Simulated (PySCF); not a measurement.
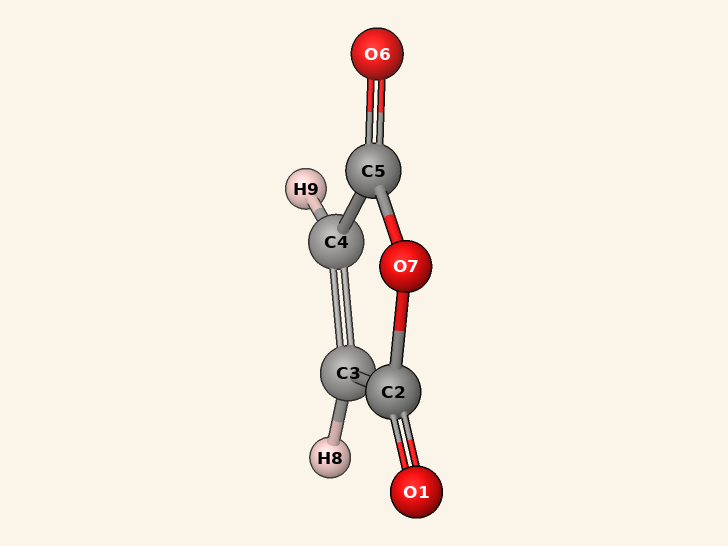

C3 lies behind C2. The molecule seen a little off the C2–C3 bond, C2 in front. Atoms fade into the background with distance from the viewer. The geometry was computed by an optimisation with PBE0-D3(BJ)/def2-SVP. No frequency run is at hand to confirm it as a minimum.

What is the torsion angle O7–C2–C3–C4? The sign is positive where the front bond must turn clockwise to cover the back bond.

Answer. 0°, synperiplanar (eclipsed).

The PBE0-D3(BJ)/def2-SVP geometry optimisation behind this (9 atoms in its input) needed 18 s of wall time on one thread (processor not recorded).
